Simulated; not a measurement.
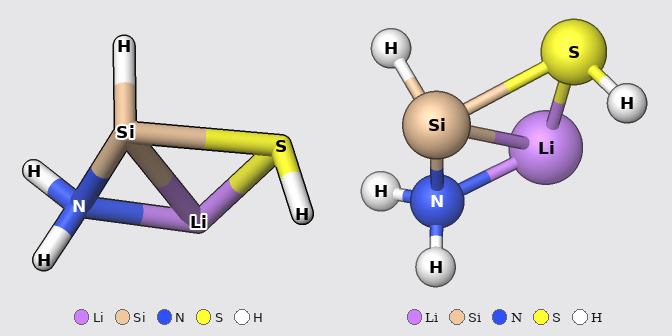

Both panels show the same species.

Computed geometry: PBE0-D4/def2-TZVP optimisation. No frequency run is at hand to confirm it as a minimum.

Which formula does it have?

H₄LiNSSi, 8 atoms: 4 hydrogen, 1 lithium, 1 nitrogen, 1 sulfur and 1 silicon.

How many bonds of each kind are drawn?

2 N–H, 1 Li–Si, 1 N–Si, 1 S–H, 1 Li–S, 1 Si–H, 1 Li–N, 1 S–Si. Sticks follow a distance rule.

Which point group does it belong to?

C1.

How many sets of symmetry-equivalent atoms are there?

8: 1 Li, 1 Si, 1 N, 1 S, 1 H, 1 H, 1 H, 1 H.

Cost: a run of the PBE0-D4/def2-TZVP calculation behind this (8 atoms in its input) needed 47 s on 2 threads of Intel Xeon Platinum 8259CL. The host was shared, so the time is rough. The program was a development build.
